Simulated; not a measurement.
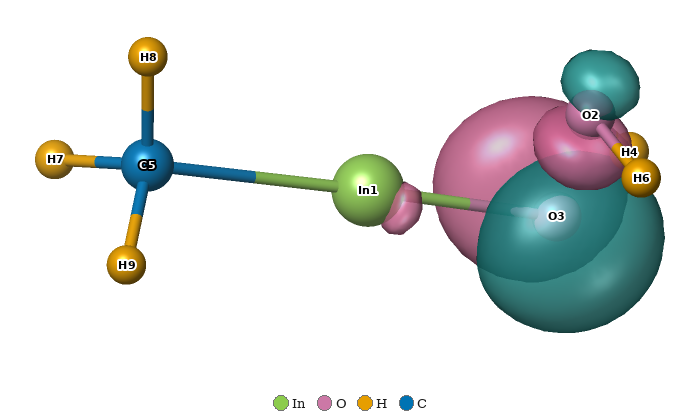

Figure. CH$_{3}$InO···H$_{2}$O. The HOMO at ±0.2 Å⁻³ᐟ² (teal and pink are the two phases), seen from one side.

The product side of a reaction path; geometry: PBE0-D4/def2-TZVP; core potentials replace the inner electrons of In.

These are results of RKS PBE0-D4/def2-TZVPP, not measurements.

```yaml
atoms:
  - { symbol: In, position_ang: [-0.6250, -0.5032, -0.3431] }
  - { symbol: O, position_ang: [1.4021, -1.2469, 0.9380] }
  - { symbol: O, position_ang: [-0.7477, -2.3291, -0.0413] }
  - { symbol: H, position_ang: [0.7685, -2.0072, 0.7600] }
  - { symbol: C, position_ang: [-0.5956, 1.5563, -0.7495] }
  - { symbol: H, position_ang: [1.5533, -1.2077, 1.8858] }
  - { symbol: H, position_ang: [-1.2784, 1.7885, -1.5659] }
  - { symbol: H, position_ang: [0.4189, 1.8428, -1.0263] }
  - { symbol: H, position_ang: [-0.8961, 2.1065, 0.1421] }
```

### Describe this orbital and give its energy.

By Hirshfeld shares it lies mainly on O3 (about 75 %), In1 (about 15 %) and O2 (about 5 %); largely a lone pair of O3. Its energy is −6.71 eV.

Timing: the PBE0-D4/def2-TZVPP run behind this (9 atoms in its input) took 1.6 s on 4 threads of Intel Xeon Platinum 8488C. Command: `dft run in.yaml --threads 4 --pin off --events-out ev --progress --plain --max-ram 9574MiB`. The host was shared, and the program was a development build.
